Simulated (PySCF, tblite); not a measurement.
# CHNOZn, a small molecule taken as a stand-in for a surface group (zinc hydroxide): infrared bands, NMR shifts, spin-spin couplings and core binding energies, part 2 of 2

tblite 0.8.0 and PySCF 2.14.0. Atoms count from 0, parts from 1. The steps go on from the part before.

## (6) Spin-spin couplings: B3LYP/pcSseg-1+pcJ-1

What the job is given:

```
{"job": {"kind": "j", "xc": "B3LYP", "basis": "pcJ-1"}, "charge": 0, "multiplicity": 1}
O      1.267697     1.191448    -0.895066
Zn     0.159320     0.049371    -0.146616
C     -0.980408    -1.273426     0.578838
N     -1.689575    -2.066899     1.042470
H      1.242963     2.099510    -0.579623
```

Method: B3LYP/pcJ-1 Zn:pcSseg-1 indirect spin-spin coupling, non-relativistic, gas phase.

The log of the run:

```text
coarse grid: 25392 points
cycle   1  E = -1947.6679162011  dE =  7.607e-02  |g| = 1.518e+00  |ddm| = 2.384e+00
cycle   2  E = -1945.9939150826  dE =  1.674e+00  |g| = 3.623e+00  |ddm| = 2.809e+00
cycle   3  E = -1947.9217043805  dE = -1.928e+00  |g| = 4.137e-01  |ddm| = 2.306e+00
cycle   4  E = -1947.9330911316  dE = -1.139e-02  |g| = 3.397e-01  |ddm| = 3.793e-01
cycle   5  E = -1947.9482541740  dE = -1.516e-02  |g| = 9.262e-02  |ddm| = 1.606e-01
cycle   6  E = -1947.9498389034  dE = -1.585e-03  |g| = 3.384e-02  |ddm| = 6.637e-02
cycle   7  E = -1947.9500645727  dE = -2.257e-04  |g| = 8.525e-03  |ddm| = 2.038e-02
cycle   8  E = -1947.9500768891  dE = -1.232e-05  |g| = 1.322e-03  |ddm| = 5.497e-03
cycle   9  E = -1947.9500772115  dE = -3.224e-07  |g| = 2.289e-04  |ddm| = 1.235e-03
final grid: 51824 points
cycle  10  E = -1947.9500429685  dE =  1.711e-08  |g| = 5.190e-04  |ddm| = 4.475e-04
cycle  11  E = -1947.9500427896  dE =  1.789e-07  |g| = 1.201e-03  |ddm| = 7.870e-04
cycle  12  E = -1947.9500430043  dE = -2.147e-07  |g| = 1.304e-04  |ddm| = 5.595e-04
cycle  13  E = -1947.9500430075  dE = -3.172e-09  |g| = 2.077e-05  |ddm| = 7.220e-05
cycle  14  E = -1947.9500430075  dE = -7.822e-11  |g| = 4.497e-06  |ddm| = 1.369e-05
converged SCF energy = -1947.9500430075

Indirect spin-spin couplings (Hz)
  i      j    bonds     total        FC       PSO       DSO        SD
  0 O    2 C    2     -1.444    -1.327    -0.036     0.163    -0.245
  0 O    3 N    3      0.763    -0.275     0.722    -0.038     0.354
  0 O    4 H    1    -76.245   -61.439   -12.995    -0.565    -1.245
  2 C    3 N    1    -11.827    -6.639     1.231    -0.013    -6.406
  2 C    4 H    3     -0.552    -0.316     0.546    -0.821     0.038
```

It took 9.8 s on 1 thread of Arm Neoverse V1, shared host; peak memory 0.58 GiB.

A choice of the couplings up to four bonds, sorted by the number of bonds; isotopes 13C, 1H, 15N, 17O:

```csv
pair,bonds,J (Hz),Fermi contact (Hz)
O0–H4,1,-76.2,-61.4
C2–N3,1,-11.8,-6.6
O0–C2,2,-1.4,-1.3
```

The response was solved for the nuclei of C, H, N, O alone, so couplings that need other nuclei can be missing.

Quadrupole couplings from the field gradients of the same density:

| atom | isotope | eQq/h (MHz) | η |
| --- | --- | --- | --- |
| Zn1 | 67Zn | -93.2 | 0.16 |
| O0 | 17O | -8.976 | 0.77 |
| N3 | 14N | -5.459 | 0.01 |

## (7) X-ray photoelectron lines: SCAN, X2C

Settings changed since step 6:

```diff
@@ -1,2 +1,2 @@
-{"job": {"kind": "j", "xc": "B3LYP", "basis": "pcJ-1"}, "charge": 0, "multiplicity": 1}
+{"job": {"kind": "xps", "holes": 2}, "charge": 0, "multiplicity": 1}
 O      1.267697     1.191448    -0.895066
```

Method: delta-SCF UKS SCAN, pcX-2 on the ionised atom, pcseg-1 elsewhere, spin-free X2C.

The log of the run:

```text
ground state, core basis on atom 0 (O), 109 functions
  cycle   1  E = -1960.66706972  |g| = 1.59e+00
  cycle   2  E = -1957.63613703  |g| = 3.74e+00
  cycle   3  E = -1960.90214198  |g| = 9.00e-01
  cycle   4  E = -1961.05030188  |g| = 3.65e-01
  cycle   5  E = -1961.05681496  |g| = 2.70e-01
  cycle   6  E = -1961.07284743  |g| = 5.99e-02
  cycle   7  E = -1961.07367067  |g| = 1.18e-02
  cycle   8  E = -1961.07369675  |g| = 3.13e-03
  cycle   9  E = -1961.07369699  |g| = 8.46e-04
  cycle  10  E = -1961.07369715  |g| = 1.81e-04
  E(ground) = -1961.26133055 Eh
hole in O 1s of atom 0
  cycle   1  E = -1940.46776913  |g| = 2.22e+00
  cycle   2  E = -1938.87334834  |g| = 2.57e+00
  cycle   3  E = -1940.59373780  |g| = 1.18e+00
  cycle   4  E = -1940.92720086  |g| = 8.85e-01
  cycle   5  E = -1941.25851069  |g| = 2.38e-01
  cycle   6  E = -1941.28645329  |g| = 9.59e-02
  cycle   7  E = -1941.29003218  |g| = 3.60e-02
  cycle   8  E = -1941.29040531  |g| = 8.46e-03
  cycle   9  E = -1941.29044457  |g| = 1.92e-03
  cycle  10  E = -1941.29044636  |g| = 3.65e-04
  E(ion) = -1941.47934455 Eh   <S^2> = 0.7626   hole on atom = 1.000   binding energy = 538.295 eV
ground state, core basis on atom 2 (C), 109 functions
  cycle   1  E = -1961.04350695  |g| = 6.07e-02
  cycle   2  E = -1961.04297368  |g| = 5.55e-02
  cycle   3  E = -1961.04278139  |g| = 6.11e-02
  cycle   4  E = -1961.04357388  |g| = 1.73e-02
  cycle   5  E = -1961.04363503  |g| = 1.53e-03
  cycle   6  E = -1961.04363692  |g| = 4.76e-04
  E(ground) = -1961.23634447 Eh
hole in C 1s of atom 2
  cycle   1  E = -1949.77079212  |g| = 1.50e+00
  cycle   2  E = -1941.98886245  |g| = 3.00e+00
  cycle   3  E = -1945.71442473  |g| = 2.29e+00
  cycle   4  E = -1949.93762170  |g| = 9.47e-01
  cycle   5  E = -1950.20882423  |g| = 4.65e-01
  cycle   6  E = -1950.31309282  |g| = 9.09e-02
  cycle   7  E = -1950.31704303  |g| = 5.50e-02
  cycle   8  E = -1950.31879042  |g| = 1.15e-02
  cycle   9  E = -1950.31890094  |g| = 6.56e-03
  cycle  10  E = -1950.31894919  |g| = 4.69e-03
  cycle  11  E = -1950.31897397  |g| = 2.93e-03
  cycle  12  E = -1950.31899792  |g| = 1.25e-03
  cycle  13  E = -1950.31900299  |g| = 3.50e-04
  E(ion) = -1950.51007978 Eh   <S^2> = 0.8299   hole on atom = 1.000   binding energy = 291.877 eV
```

It took 6.3 s on 1 thread of Arm Neoverse V1, shared host; peak memory 0.52 GiB.

Binding energies by hole, beside the orbital energy of the ground state; the difference holds orbital relaxation and, for a density functional, its self-interaction error:

| hole | stands for | environment | ΔSCF (eV) | −ε (eV) | ⟨S²⟩ |
| --- | --- | --- | --- | --- | --- |
| O1s on O0 | O0 | oxygen bonded to Zn, H | 538.30 | 516.7 | 0.763 |
| C1s on C2 | C2 | carbon bonded to N, Zn | 291.88 | 274.4 | 0.830 |

## (8) Harmonic vibrations: PBE0-D3(BJ)/def2-SVP

Settings changed since step 7:

```diff
@@ -1,2 +1,2 @@
-{"job": {"kind": "xps", "holes": 2}, "charge": 0, "multiplicity": 1}
+{"job": {"kind": "irdft", "xc": "PBE0", "basis": "def2-SVP", "disp": "d3bj", "grid": 2}, "charge": 0, "multiplicity": 1}
 O      1.267697     1.191448    -0.895066
```

With the program's defaults for keys left out, this is: PBE0-D3(BJ)/def2-SVP harmonic vibrations by differences of gradients, gas phase.

The log of the run:

```text
coarse grid: 25392 points
cycle   1  E = -1947.0642920300  dE =  4.462e-02  |g| = 9.837e-01  |ddm| = 2.715e+00
cycle   2  E = -1946.1533135279  dE =  9.110e-01  |g| = 2.279e+00  |ddm| = 2.615e+00
cycle   3  E = -1947.2461804238  dE = -1.093e+00  |g| = 1.964e-01  |ddm| = 2.045e+00
cycle   4  E = -1947.2512792919  dE = -5.099e-03  |g| = 1.458e-01  |ddm| = 2.655e-01
cycle   5  E = -1947.2542839216  dE = -3.005e-03  |g| = 3.568e-02  |ddm| = 9.428e-02
cycle   6  E = -1947.2544981891  dE = -2.143e-04  |g| = 1.861e-02  |ddm| = 3.464e-02
cycle   7  E = -1947.2545702899  dE = -7.210e-05  |g| = 3.971e-03  |ddm| = 1.395e-02
cycle   8  E = -1947.2545735408  dE = -3.251e-06  |g| = 5.501e-04  |ddm| = 3.643e-03
final grid: 51824 points
cycle   9  E = -1947.2545459060  dE =  1.105e-08  |g| = 6.467e-04  |ddm| = 1.151e-03
cycle  10  E = -1947.2545457344  dE =  1.716e-07  |g| = 1.127e-03  |ddm| = 1.348e-03
cycle  11  E = -1947.2545459881  dE = -2.538e-07  |g| = 2.199e-04  |ddm| = 8.425e-04
cycle  12  E = -1947.2545459989  dE = -1.075e-08  |g| = 5.154e-05  |ddm| = 1.738e-04
cycle  13  E = -1947.2545459994  dE = -5.175e-10  |g| = 6.584e-06  |ddm| = 4.055e-05
converged SCF energy = -1947.2545459994

mode    cm-1     km/mol
  1     111.0     18.29
  2     111.5      6.91
  3     258.4      6.50
  4     262.2      2.12
  5     453.9      8.68
  6     684.7    170.52
  7     754.7     16.39
  8    2344.4     10.28
  9    3931.0     74.37
```

Wall time 76 s (1 thread of Arm Neoverse V1, shared host); peak memory 0.52 GiB.

The strongest bands and the atoms that carry them:

```csv
cm⁻¹,km/mol,atoms
111,18.3,"O0 39 %, Zn1 28 %, N3 24 %"
454,8.7,"N3 42 %, C2 31 %, O0 15 %, Zn1 12 %"
685,170.5,"H4 52 %, O0 38 %"
755,16.4,"H4 41 %, O0 38 %, Zn1 20 %"
2344,10.3,"C2 57 %, N3 43 %"
3931,74.4,H4 94 %
```

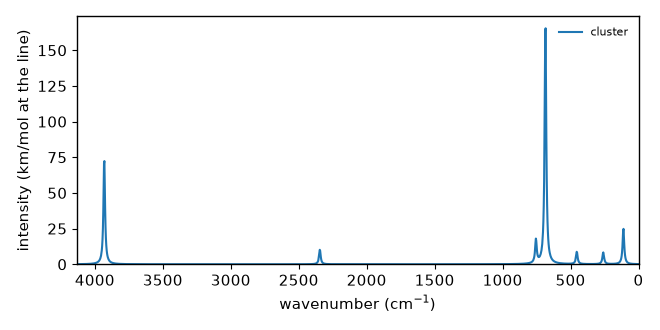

Infrared spectrum, unscaled, lines 14 cm⁻¹ wide.

## (9) Shielding tensors: HF/pcSseg-2

What the job is given:

```
{"job": {"kind": "nmr", "xc": "HF", "basis": "pcSseg-2", "pop": false}, "charge": 0, "multiplicity": 1}
O      1.267697     1.191448    -0.895066
Zn     0.159320     0.049371    -0.146616
C     -0.980408    -1.273426     0.578838
N     -1.689575    -2.066899     1.042470
H      1.242963     2.099510    -0.579623
```

Level: GIAO HF/pcSseg-2 NMR shielding, non-relativistic, gas phase.

The log of the run:

```text
final grid: 51824 points
cycle   1  E = -1945.5177569713  dE = -1.161e-01  |g| = 9.144e-01  |ddm| = 1.806e+00
cycle   2  E = -1945.5700331678  dE = -5.228e-02  |g| = 9.098e-01  |ddm| = 6.698e-01
cycle   3  E = -1945.6694432594  dE = -9.941e-02  |g| = 8.845e-02  |ddm| = 2.884e-01
cycle   4  E = -1945.6713958011  dE = -1.953e-03  |g| = 5.516e-02  |ddm| = 8.398e-02
cycle   5  E = -1945.6719073117  dE = -5.115e-04  |g| = 1.355e-02  |ddm| = 3.359e-02
cycle   6  E = -1945.6719663623  dE = -5.905e-05  |g| = 4.393e-03  |ddm| = 1.516e-02
cycle   7  E = -1945.6719728830  dE = -6.521e-06  |g| = 2.462e-03  |ddm| = 4.377e-03
cycle   8  E = -1945.6719743712  dE = -1.488e-06  |g| = 4.846e-04  |ddm| = 2.030e-03
cycle   9  E = -1945.6719744588  dE = -8.764e-08  |g| = 1.186e-04  |ddm| = 6.155e-04
cycle  10  E = -1945.6719744649  dE = -6.103e-09  |g| = 3.513e-05  |ddm| = 1.249e-04
cycle  11  E = -1945.6719744660  dE = -1.070e-09  |g| = 1.312e-05  |ddm| = 5.903e-05
cycle  12  E = -1945.6719744662  dE = -2.142e-10  |g| = 6.763e-06  |ddm| = 2.016e-05
converged SCF energy = -1945.6719744662

GIAO shielding tensors (ppm)
atom      isotropic    diamagn.    paramagn.     s11        s22        s33       span
  0 O      360.647     383.833     -23.186    351.709    353.033    377.198     25.490
  1 Zn    1834.169    2520.781    -686.612   1485.604   1499.121   2517.783   1032.178
  2 C       52.455     265.648    -213.193    -64.809    -64.714    286.888    351.697
  3 N     -122.240     328.735    -450.975   -355.056   -353.199    341.536    696.592
  4 H       31.196      30.955       0.241     21.324     24.007     48.258     26.934
```

It took 7.8 s on 1 thread of Arm Neoverse V1, shared host; peak memory 0.85 GiB.

In short: σ C2 52.5, O0 360.6, Zn1 1834, N3 -122.2, H4 31.20 ppm.

## (10) Run by run: NMR shifts

Shifts (ppm), with basis size and wall time:

```csv
run,C2,H4,O0,N3,functions,time
PBE0/pcSseg-1,123.2,0.75,-7.4,372.5,101,6.5 s
HF/pcSseg-2,139.0,0.49,-34.3,383.0,195,7.8 s
```

## (11) Outcome

This closing draws on all 2 parts.

```
                                             quantity                    value
            strongest single infrared mode (GFN2-xTB)                 589 cm⁻¹
                 rotational constants (main isotopes)   734.51, 2.34, 2.33 GHz
               13C shifts against TMS (PBE0/pcSseg-1)                123.2 ppm
                1H shifts against TMS (PBE0/pcSseg-1)                 0.75 ppm
               17O shifts against H2O (PBE0/pcSseg-1)                 -7.4 ppm
               15N shifts against NH3 (PBE0/pcSseg-1)                372.5 ppm
                     shieldings of Zn (PBE0/pcSseg-1)           Zn1 1691.6 ppm
 largest coupling of the table (B3LYP/pcSseg-1+pcJ-1)  1J(O,H) O0–H4, -76.2 Hz
                     O1s binding energies, SCAN/pcX-2             O0 538.30 eV
                     C1s binding energies, SCAN/pcX-2             C2 291.88 eV
strongest single infrared mode (PBE0-D3(BJ)/def2-SVP)                 685 cm⁻¹
                             range of the shift of O0        -34.3 to -7.4 ppm
```

What this shows: No mode is imaginary at GFN2-xTB; the softest lies at 75 cm⁻¹. Relaxing lowered the energy by 0.301 eV in 8 steps; the close pair that moved most is O0–Zn1, from 1.692 to 1.759 Å (PBE0/def2-SVP). At PBE0/pcSseg-1: The largest span, 1234 ppm, is at Zn1, where the paramagnetic term is -831 ppm. Of the pairs tabulated at B3LYP/pcSseg-1+pcJ-1, O0–H4 couples most strongly (-76.2 Hz; Fermi contact -61.4 Hz). No mode is imaginary at PBE0-D3(BJ)/def2-SVP; the softest lies at 111 cm⁻¹. Among the atoms with a shift in every run: In ppm, O0 moves most: its shift spreads over 27.0 ppm, from -34.3 (HF/pcSseg-2) to -7.4 (PBE0/pcSseg-1). Part of that comes from the computed reference.
